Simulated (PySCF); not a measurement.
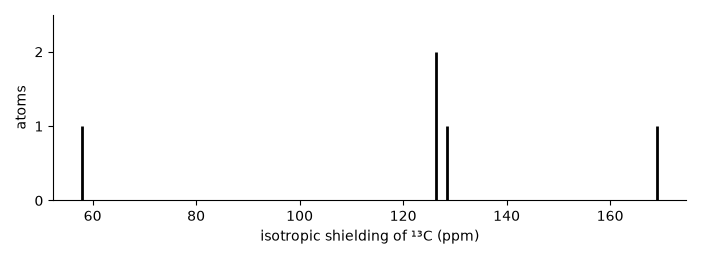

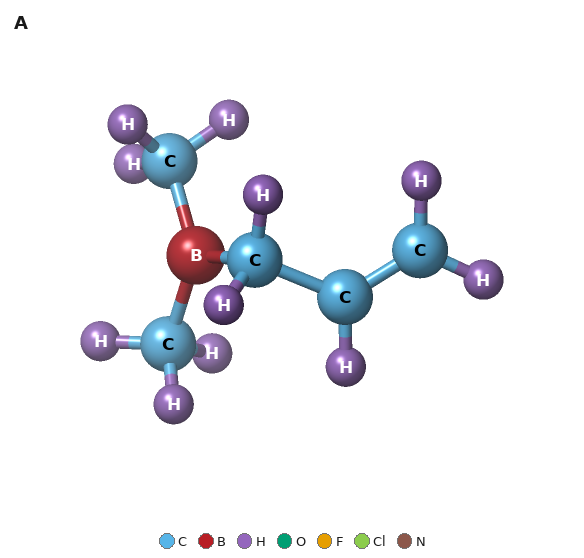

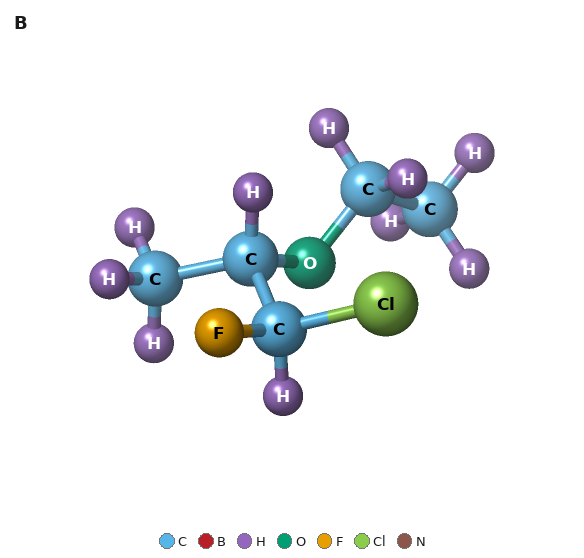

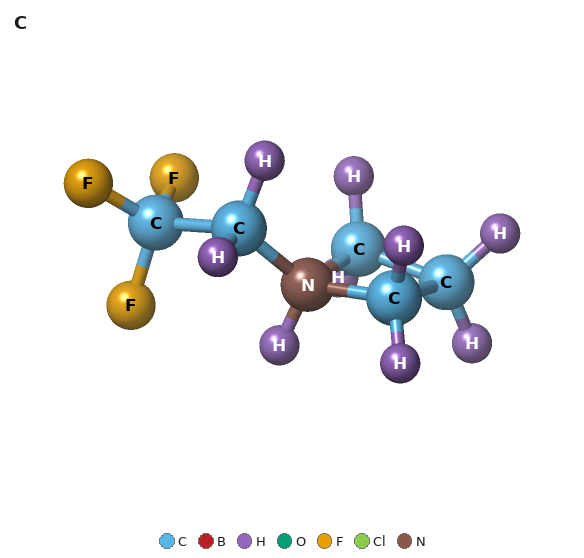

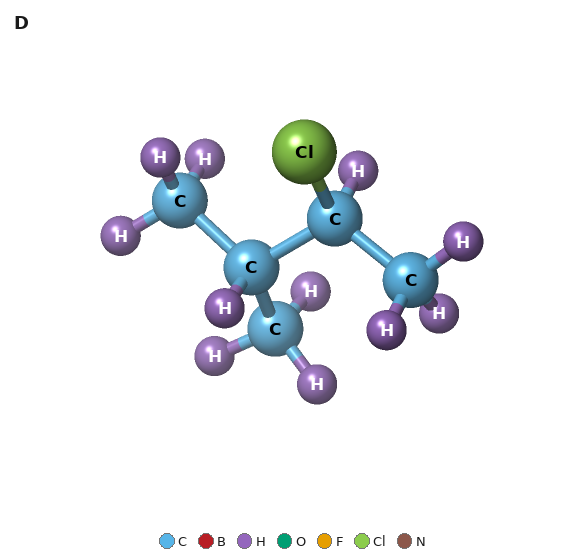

The sticks are computed shieldings of one of the molecules, for one fixed geometry (GFN2-xTB) with near-equal lines merged to their mean. Low shielding means a high chemical shift. Method: GIAO PBE0/pcSseg-1 NMR shielding, non-relativistic, gas phase (PySCF 2.14.0).

Which molecule gives this pattern?

C, `FC(F)(F)C[NH+]1CCC1`. Its 5 C atoms give lines at 57.9, 126.3 (2 atoms), 128.5, 169.1 ppm.

The geometry is semi-empirical. Around B such bond lengths and angles can be off by a tenth of an ångström or more and by several degrees, and values that hang on the shape move with them.

Timing: 4 timed runs behind this (PBE0/pcSseg-1 NMR shielding; inputs of 17 to 18 atoms) took 20 to 40 s of wall time each, on one thread of AMD EPYC 9R14 or Intel Xeon Platinum 8488C. The hosts were shared, so the times are rough.
